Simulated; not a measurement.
# TiS2 (1H sheet): Hubbard U and Hund's J by constrained RPA

How strongly is the local Coulomb interaction screened in TiS2 (1H sheet)?

Calculated with an electronic-structure code; non-magnetic PBE, then constrained RPA, plane waves, PAW.

## (1) Starting point

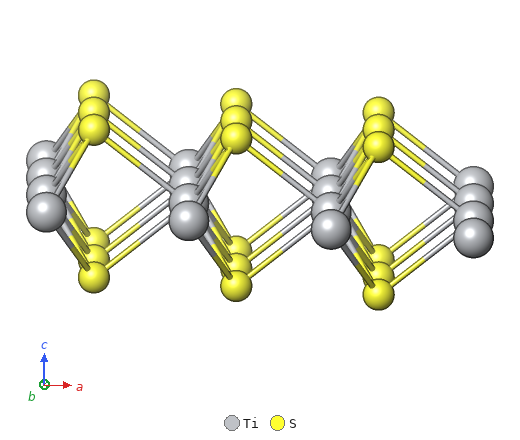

Start, viewed nearly edge on; titanium light grey, sulfur yellow. 3×3×1 cells are drawn. Bonds to atoms that aren't drawn are left out. Some periodic images of atoms are drawn too.

The cell holds 3 atoms: 1 Ti and 2 S. Its edges and angles: a = 3.342 Å, b = 3.342 Å, c = 30.002 Å, α = 90.0°, β = 90.0°, γ = 120.0°. Vacuum lies along c.

The structure was relaxed with PBE. The structure was generated from a model, not taken from a measurement. The runs that relaxed it are not among those shown. The program's search for lower electronic states was switched off, so nothing shows that the state found is the lowest. The default PAW set here is soft_2. Its files were made with PBE. The Coulomb interaction is cut off across the vacuum.

## (2) PBE bands and orbital weights

This step: DFT, PBE, plane waves, PAW.

Input file input.yaml:

```yaml
crystal:
  lattice:
    - [-2.89430591, 1.6710283, 0.0]
    - [0.0, -3.34205659, 0.0]
    - [0.0, 0.0, 30.0017365]
  atoms:
    - { symbol: Ti, position: [0.0, 0.0, 0.3131624804] }
    - { symbol: S, position: [0.3333333333, 0.6666666667, 0.363427911] }
    - { symbol: S, position: [0.3333333333, 0.6666666667, 0.2628970498] }
  periodic: [true, true, false]
kpoints:
  mp_grid: { grid: [12, 12, 1] }
  band_path:
    path:
      - [0.0, 0.0, 0.0]
      - [0.5, 0.0, 0.0]
      - [0.33333333, 0.33333333, 0.0]
      - [0.0, 0.0, 0.0]
    npoints: 10
hamiltonian:
  xc: pbe
scf:
  occupations: { method: gaussian, width: 0.08 }
  n_extra_bands: 19
  max_iter: 150
  lower_state_search: "off"
output:
  eigenvalues: true
  forces: true
  stress: true
  fatbands: true
  write_density: true
  write_potential: true
  elf: true
  volumetric_format: npy
```

Command:

```
> dft run input.yaml --threads 4 --pin off --max-ram 14745MiB --backend cpu --events-out ev --progress --plain --runs-dir out
```

Numbers of over 12 decimals in the logs are rounded to 6 here.

Log:

```text
scf.n_extra_bands = 19 over 12 filled bands (N_el = 24.0): the run solves 31 bands
Engine: dft, aarch64-unknown-linux-gnu
Pseudopotentials: kind: paw
Pseudopotential: Ti, paw, valence charge 12, recommended cutoff 420 eV (normal), Ti.paw
Pseudopotential: S, paw, valence charge 6, recommended cutoff 420 eV (normal), S.paw
Functional definition: PBE
  parameter kappa = 0.804
  parameter beta = 0.066725
  exchange = pbe_x(kappa = kappa, mu = beta*pi^2/3)
  correlation = pbe_c(beta = beta)
Crystal: 3 atoms, lattice volume = 290.205 Å³
Basis set: ecut = 420 eV, 5741 PW (Γ), exchange–correlation on 48×48×432 points (8 copies of the dense FFT grid, shifted against one another)
Bands: 31, of which v1, the nominal top of the filled ones, is band 12 counted from 1 (11 counted from 0)
Symmetry: 12 space group operations
Space group: P-6m2 (ITA 187), of the structure as read, at distance tolerance 6.6e-5 Å
k-points: 19 of 144 (time reversal used)
Non-local potential: Ti, projectors of the file, l = 0: 3, l = 1: 2, l = 2: 3, l = 3: 1
Non-local potential: S, projectors of the file, l = 0: 2, l = 1: 2, l = 2: 2
PAW form: soft (Blöchl's): semilocal exchange-correlation on the pseudo side does not see the compensation charge
PAW one-centre angular grid: Ti, 590 points (default); XC on 64 Gauss nodes
PAW one-centre angular grid: S, 110 points (default); XC on 64 Gauss nodes
Initial density: superposition of atomic densities (neutral atoms: chi_scale 0, normalization atom), corrected by the library's trained network
Initial wavefunctions: pseudopotential atomic-orbital guess
Functional: x = pbe(κ = 0.804, μ = 0.219515), c = pbe(β = 0.066725)
SCF iter   1: F=—  HF=-4307.259077 eV  |F-HF|=—  |Δ(HF+E_count)|=         —  Δρ=2.89e-3  dr2=4.80e-2  ethr=1.77e-3  ⟨swp⟩=10.7  Hψ=4613  notcnv=0  defer=126
preconditioner: auto → none  [insulator: Δε(μ)=0.828 eV  Ē_g=12.551 eV  σ=0.080 eV  W_gap=1.00  n_scr=16 (ndim 8)  ℏωp=8.7 eV  f_vac=0.769  D(μ)=0.00/eV (n_scr^D=0)  ε∞_Penn≈1.5]
SCF iter   2: F=—  HF=-4307.295809 eV  |F-HF|=—  |Δ(HF+E_count)|=   3.67e-2  Δρ=7.25e-3  dr2=3.55e-1  ethr=2.00e-4  ⟨swp⟩=3.7  Hψ=1115  notcnv=0  defer=264  recentre
SCF iter   3: F=—  HF=-4307.256814 eV  |F-HF|=—  |Δ(HF+E_count)|=   3.90e-2  Δρ=1.91e-3  dr2=1.47e-2  ethr=2.00e-4  ⟨swp⟩=2.4  Hψ=554  notcnv=0  defer=264
SCF iter   4: F=—  HF=-4307.257027 eV  |F-HF|=—  |Δ(HF+E_count)|=   2.13e-4  Δρ=8.23e-4  dr2=9.09e-4  ethr=6.13e-5  ⟨swp⟩=2.1  Hψ=502  notcnv=0  defer=263
SCF iter   5: F=—  HF=-4307.258026 eV  |F-HF|=—  |Δ(HF+E_count)|=   9.99e-4  Δρ=1.77e-4  dr2=1.48e-4  ethr=3.79e-6  ⟨swp⟩=3.1  Hψ=664  notcnv=0  defer=263
SCF iter   6: F=—  HF=-4307.258032 eV  |F-HF|=—  |Δ(HF+E_count)|=   6.11e-6  Δρ=7.47e-5  dr2=3.63e-5  ethr=6.15e-7  ⟨swp⟩=2.5  Hψ=546  notcnv=0  defer=263
SCF iter   7: F=—  HF=-4307.257960 eV  |F-HF|=—  |Δ(HF+E_count)|=   7.22e-5  Δρ=2.42e-5  dr2=3.92e-6  ethr=1.51e-7  ⟨swp⟩=1.7  Hψ=663  notcnv=0  defer=265
SCF iter   8: F=-4307.257960 eV  HF=-4307.257960 eV  |F-HF|=2.74e-8  |Δ(HF+E_count)|=   9.19e-8  Δρ=3.88e-6  dr2=5.58e-8  ethr=4.17e-10  ⟨swp⟩=29.0  Hψ=8024  notcnv=0
SCF 1 converged in 8 iterations: F = -4307.257960 eV  dr2 = 5.58e-8
  greatest PAW one-centre occupation: 0.999 electrons in one spin orbital (limit 2), on the Ti atom at site 0 (counted from 0), in its partial waves of l = 0
NSCF: frozen V_eff on 31 k-points
SCF converged after 8 iterations
Free energy (F): -4307.257960 eV
Harris-Foulkes:  -4307.257960 eV  (|F-HF|=2.74e-8)
Internal energy: -4307.257960 eV  (E = F + TS)
E sigma→0 (E₀):  -4307.257960 eV
Fermi energy:    -6.407812 eV
--- Per-component energies (eV) ---
  E_band       = -542.275105
  E_kinetic    = 485.241220
  E_local      = -34286.853993  (includes V_loc(G=0)·N_el)
  E_nonlocal   = 63.418333
  E_hartree    = 16836.114701
  E_xc         = -292.075603
  E_vxc        = -297.261000  (∫ρ·V_xc dr)
  E_paw        = -2247.138990  (= ΣΔE_a)
  E_vpaw       = -179.072588  (= ΣTr[D̂ρ^β])
  E_aug_tail   = 0.000131  (compensation charges beyond the density's cutoff)
  E_ewald      = 15134.036241
  E_smearing   = -0.000000  (= −TS)
  E_closure    = -0.000000  (closes the sum)
  Σ components = -4307.257960   (vs F -4307.257960, Δ=0.00e0)
--- Forces (eV/Å), atoms counted from 1 ---
  atom   1  Ti    -0.00000000     0.00000000     0.00000000
  atom   2  S     -0.00000000     0.00000000     0.00040607
  atom   3  S     -0.00000000     0.00000000    -0.00040607
  max |Σ_I F_I| component: 2.22e-16 eV/Å
--- 2D stress c σ (N/m, compression-positive) ---
        0.042167       0.000000       0.000000
        0.000000       0.042167       0.000000
        0.000000       0.000000       0.000000
  P = ½ c Tr σ = 0.0422 N/m
--- Band table (eV; the first three rows and the last of 19) ---
  k-point 0: bands = [... 8 lower, -7.9606, -7.2029, -7.0068, -7.0068, -4.9707, -3.5381, -3.5381, -3.3011, ... 15 higher]
  k-point 1: bands = [... 8 lower, -7.9122, -7.5133, -7.1343, -6.8660, -5.0504, -3.6377, -3.4526, -3.4157, ... 15 higher]
  k-point 2: bands = [... 8 lower, -8.0501, -7.7801, -7.4396, -6.8616, -5.3195, -3.6828, -3.6590, -3.6117, ... 15 higher]
  k-point 18: bands = [... 8 lower, -9.8342, -9.2133, -8.6961, -7.2700, -5.4250, -4.4286, -3.2412, -3.0319, ... 15 higher]
  ° read free of the cell's end (the report's vacuum.weakly_bound_levels)
```

The job ended after 15 s (4 threads of Arm Neoverse V1, shared host; peak memory 0.65 GiB; 57 s of CPU time).

The column dr2 measures how far the density is from self-consistency, as an energy; F and HF (Harris–Foulkes) agree once it is small.

Numbers from this step:

```
filled bands         : 12
gap                  : 0.7384 eV
valence top at       : k = (0.100, 0.100, 0.000)
conduction bottom at : k = (0.400, 0.000, 0.000)
least direct gap     : 1.026 eV
```

The gap is indirect, with the least direct gap 0.29 eV higher.

Electronic bands along the path, in eV, zero at the Fermi level:

| point | band 9 | band 10 | band 11 | band 12 | band 13 | band 14 | band 15 | band 16 |
| --- | --- | --- | --- | --- | --- | --- | --- | --- |
| Γ | -1.55 | -0.80 | -0.60 | -0.60 | 1.44 | 2.87 | 2.87 | 3.11 |
| M | -3.00 | -1.94 | -0.86 | -0.73 | 0.41 | 2.28 | 2.64 | 3.79 |
| K | -3.43 | -2.81 | -2.29 | -0.86 | 0.98 | 1.98 | 3.17 | 3.38 |
| Γ | -1.55 | -0.80 | -0.60 | -0.60 | 1.44 | 2.87 | 2.87 | 3.11 |

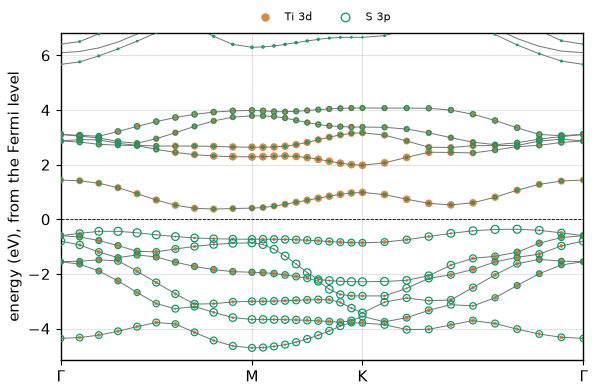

Electronic bands along the path; dots are coloured as in the legend, and their area grows with the weight.

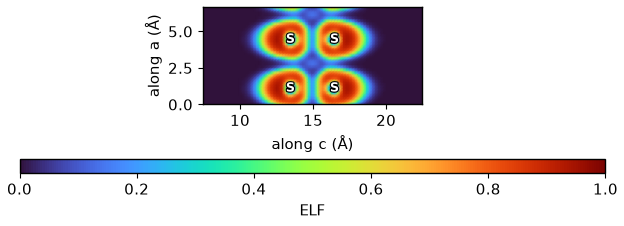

ELF in the ca plane at fractional y = 0.667, with atoms of S within 0.2 Å of it. It is the smooth field of the valence electrons, not physical close to the nuclei. The far vacuum is left out of the map.

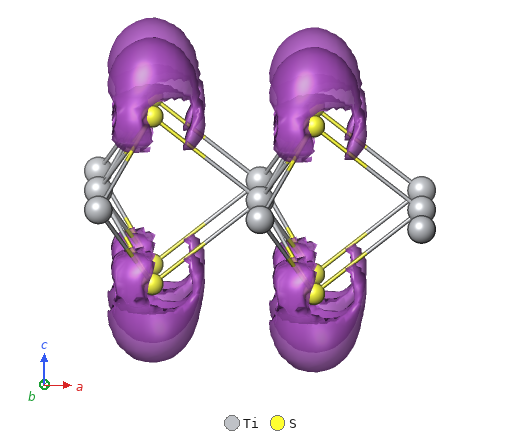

Surface of ELF = 0.85. 2×2×1 cells are drawn. Bonds to atoms that aren't drawn are left out.

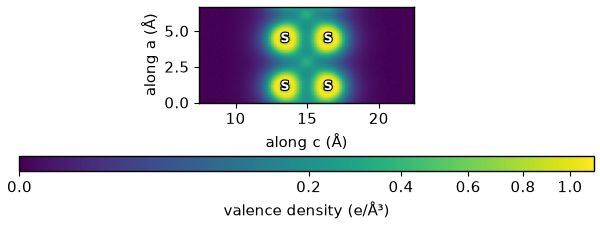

Valence density in the ca plane at fractional y = 0.667, with atoms of S within 0.2 Å of it. It is the smooth field of the valence electrons, not physical close to the nuclei. The colour scale is stretched toward low values. The far vacuum is left out of the map.

## (3) Constrained RPA: Ti d, bands c1 to c5, 6×6×1 mesh, medium accuracy

Constrained RPA screens the interaction with every transition except those inside the target bands, which a later many-body model would treat itself.

This step: constrained RPA on PBE, plane waves, PAW.

input.yaml, the sections that differ from step 2:

```yaml
kpoints:
  mp_grid: { grid: [12, 12, 1] }
output:
  crpa:
    kmesh: [6, 6, 1]
    target_bands: [c1, c5]
    projections: [{ species: Ti, l: d, shell: 3 }]
  local_orbitals:
    kmesh: [12, 12, 1]
    orbitals: [{ species: Ti, l: d, shell: 3 }]
    window: { bands: [c1, c5] }
    seedname: lo
# crystal, hamiltonian, scf: as in step 2
```

Log:

```text
[...]
Crystal: 3 atoms, lattice volume = 290.205 Å³
Basis set: ecut = 420 eV, 5741 PW (Γ)
Bands: 31, of which v1, the nominal top of the filled ones, is band 12 counted from 1 (11 counted from 0)
Symmetry: 12 space group operations
[...]
k-points: 19 of 144 (time reversal used)
[...]
SCF iter   1: F=—  HF=-4307.259143 eV  |F-HF|=—  |Δ(HF+E_count)|=         —  Δρ=2.89e-3  dr2=4.80e-2  ethr=1.77e-3  ⟨swp⟩=10.7  Hψ=4613  notcnv=0  defer=125
[...]
SCF iter   8: F=-4307.258062 eV  HF=-4307.258062 eV  |F-HF|=3.71e-8  |Δ(HF+E_count)|=   2.03e-8  Δρ=3.96e-6  dr2=5.92e-8  ethr=4.17e-10  ⟨swp⟩=18.2  Hψ=5938  notcnv=0
SCF 1 converged in 8 iterations: F = -4307.258062 eV  dr2 = 5.92e-8
[...]
NSCF: frozen V_eff on 22 k-points
[...]
cRPA screening: q 1/36
cRPA screening: q 2/36
cRPA screening: q 8/36 (q-point 3)
cRPA screening: q 14/36 (q-point 4)
cRPA screening: q 17/36 (q-point 8)
cRPA screening: q 23/36 (q-point 9)
cRPA screening: q 35/36 (q-point 15)
SCF converged after 8 iterations
Free energy (F): -4307.258062 eV
[...]
Internal energy: -4307.258062 eV  (E = F + TS)
E sigma→0 (E₀):  -4307.258062 eV
Fermi energy:    -6.407707 eV
[...]
--- Band table (eV; the first three rows and the last of 19) ---
  k-point 0: bands = [... 8 lower, -7.9605, -7.2027, -7.0067, -7.0067, -4.9706, -3.5380, -3.5380, -3.3010, ... 15 higher]
  k-point 1: bands = [... 8 lower, -7.9120, -7.5132, -7.1342, -6.8659, -5.0503, -3.6376, -3.4525, -3.4156, ... 15 higher]
  k-point 2: bands = [... 8 lower, -8.0500, -7.7800, -7.4395, -6.8615, -5.3194, -3.6827, -3.6589, -3.6116, ... 15 higher]
  k-point 18: bands = [... 8 lower, -9.8341, -9.2132, -8.6960, -7.2699, -5.4249, -4.4285, -3.2411, -3.0318, ... 15 higher]
  ° read free of the cell's end (the report's vacuum.weakly_bound_levels)
  °? not known for the slab's own: over its row's bound_up_to_ev there, or no deeper under its free states than its continued_xc_part_ev in size
--- cRPA (band scheme, projected local orbitals): target bands 13..17 (1-based), 5 Wannier function(s), 6×6×1 mesh, 34 bands' worth read of 39 solved, ecut_chi 136.0 eV, v(q+G=0) probe_charge, pair densities all_electron ---
  χ-basis size per q: N_G = 1019..1059
  window electrons = 0.0000, filled by tetrahedron_uncorrected; constrained ε̄⁻¹(q = 0, 0) head = 0.497372; min gauge Gram eig = 0.4626
  Kanamori averages over each shell's own Wannier functions (sites counted from 0, functions from 1):
    Site 0, 3D, 5 of 5 d orbitals (Wannier functions 1, 2, 3, 4, 5; wannier90's mr 1, 2, 3, 4, 5):
      screened: U = 2.4541 eV, U' = 1.8787 eV, J = 0.2685 eV
      screened d-shell averages: U_bar = F0 = 1.9937 eV, J_bar = 0.3836 eV
      screened, to within: U = 4.3e-3 eV, U' = 4.3e-3 eV, J = 3.6e-4 eV
      screened d-shell averages, to within: U_bar = 3.6e-3 eV, J_bar = 5.4e-4 eV
      bare: V = 12.5324 eV, V' = 11.6695 eV, J = 0.3972 eV
      bare d-shell averages: V_bar = F0 = 11.8420 eV, J_bar = 0.5698 eV
  Hermiticity witness max|P − P†| over intra, direct and exchange elements: 2.13e-14 eV (screened), 1.78e-15 eV (bare)
  Reality witness max|Im| over intra, direct and exchange elements: 1.47e-9 eV (screened), 1.30e-11 eV (bare)
```

Run time: 2.3 min. Hardware: 4 threads; peak memory 1.8 GiB; 9 min of CPU time.

This step gave:

- U: 2.454 eV
- U prime (inter-orbital): 1.879 eV
- J: 0.2685 eV
- bare V: 12.53 eV
- bare J: 0.3972 eV
- stated bound on U: 0.004225 eV
- U over bare V: 0.1958
- electrons in the window: 0
- head of the constrained inverse dielectric matrix: 0.4974
- least eigenvalue of the projection's overlap: 0.4626
- target functions: 5
- bands in the sums: 34
- r.m.s. miss of the model bands: 6.23e-4 eV
- width of the target bands: 3.701 eV
- weight of the projected orbitals in the window: 0.6848

On the Ti d shell, screening brings the on-site interaction from 12.5 eV down to U = 2.45 eV.

Kanamori averages over each shell's functions. Crpa shells, by row:

| site | element | shell | orbitals | U (eV) | U' (eV) | J (eV) | bare V (eV) | bare V' (eV) | bare J (eV) | bound on U (eV) |
| --- | --- | --- | --- | --- | --- | --- | --- | --- | --- | --- |
| 1 | Ti | 3D | 5 | 2.454 | 1.879 | 0.2685 | 12.53 | 11.67 | 0.3972 | 0.004225 |

Density-density elements U_iijj, eV. U matrix, by row:

| orbital | Ti1 dz2 | Ti1 dxz | Ti1 dyz | Ti1 dx2-y2 | Ti1 dxy |
| --- | --- | --- | --- | --- | --- |
| Ti1 dz2 | 2.846 | 2.034 | 2.034 | 1.878 | 1.878 |
| Ti1 dxz | 2.034 | 2.297 | 1.759 | 1.797 | 1.804 |
| Ti1 dyz | 2.034 | 1.759 | 2.297 | 1.804 | 1.797 |
| Ti1 dx2-y2 | 1.878 | 1.797 | 1.804 | 2.415 | 2.002 |
| Ti1 dxy | 1.878 | 1.804 | 1.797 | 2.002 | 2.415 |

Exchange elements U_ijji, eV. J matrix, by row:

| orbital | Ti1 dz2 | Ti1 dxz | Ti1 dyz | Ti1 dx2-y2 | Ti1 dxy |
| --- | --- | --- | --- | --- | --- |
| Ti1 dz2 | - | 0.217 | 0.217 | 0.365 | 0.365 |
| Ti1 dxz | 0.217 | - | 0.269 | 0.266 | 0.257 |
| Ti1 dyz | 0.217 | 0.269 | - | 0.257 | 0.266 |
| Ti1 dx2-y2 | 0.365 | 0.266 | 0.257 | - | 0.207 |
| Ti1 dxy | 0.365 | 0.257 | 0.266 | 0.207 | - |

Projected local orbitals of the target window. Electronic bands along the path, in eV, zero at the Fermi level; # counts the bands kept:

| point | #1 | #2 | #3 | #4 |
| --- | --- | --- | --- | --- |
| Γ | 1.44 | 2.87 | 2.87 | 3.11 |
| M | 0.41 | 2.28 | 2.64 | 3.79 |
| K | 0.98 | 1.98 | 3.17 | 3.38 |
| Γ | 1.44 | 2.87 | 2.87 | 3.11 |

The same for Kohn-Sham, solved directly:

| point | #1 | #2 | #3 | #4 |
| --- | --- | --- | --- | --- |
| Γ | 1.44 | 2.87 | 2.87 | 3.11 |
| M | 0.41 | 2.28 | 2.64 | 3.79 |
| K | 0.98 | 1.98 | 3.17 | 3.38 |
| Γ | 1.44 | 2.87 | 2.87 | 3.11 |

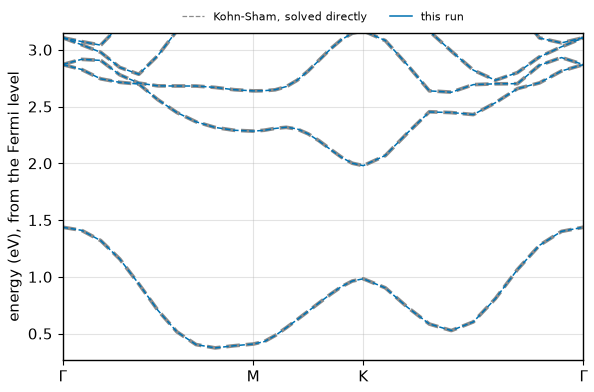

Electronic bands along the path; dashed: Kohn-Sham, solved directly.

Onsite levels, by row:

| orbital | level less Fermi level (eV) |
| --- | --- |
| Ti1 dz2 | 1.742 |
| Ti1 dxz | 3.495 |
| Ti1 dyz | 3.495 |
| Ti1 dx2-y2 | 2.064 |
| Ti1 dxy | 2.064 |

Largest distinct elements between sites. Hoppings, by row:

| from | to | cell | distance (Å) | t (eV) |
| --- | --- | --- | --- | --- |
| Ti1 dz2 | Ti1 dx2-y2 | -1 -1 0 | 3.342 | 0.3539 |
| Ti1 dz2 | Ti1 dxy | 1 1 0 | 3.342 | 0.3489 |
| Ti1 dx2-y2 | Ti1 dxy | 1 1 0 | 3.342 | -0.3085 |
| Ti1 dxy | Ti1 dz2 | 0 -1 0 | 3.342 | 0.2641 |
| Ti1 dx2-y2 | Ti1 dz2 | 0 1 0 | 3.342 | -0.2504 |
| Ti1 dx2-y2 | Ti1 dxy | 0 1 0 | 3.342 | 0.2163 |
| Ti1 dxy | Ti1 dxy | 0 1 0 | 3.342 | 0.2111 |
| Ti1 dxz | Ti1 dyz | -2 0 0 | 6.684 | -0.1637 |
| Ti1 dx2-y2 | Ti1 dx2-y2 | 1 0 0 | 3.342 | 0.1578 |
| Ti1 dyz | Ti1 dyz | 0 1 0 | 3.342 | -0.1385 |
| Ti1 dxz | Ti1 dxz | 1 1 0 | 3.342 | -0.1281 |
| Ti1 dx2-y2 | Ti1 dxy | -1 0 0 | 3.342 | -0.124 |

(Continued in part 2 of 2.)

[Paths, hosts, dates, memory and timing lines, banners, echoed tables and standing remarks are left out of the program output.]

[Logs are printed without paths, hosts, clocks, repeated set-up lines and the standing remarks that a program may print on its own settings, such as how far it seeks lower states.]

[Runs of the session that timed out or met a known fault of the program may be left out.]

[Hosts, paths, dates, database ids (printed as entryN), source tags and the programs' standing remarks are cut or masked in the printed files.]
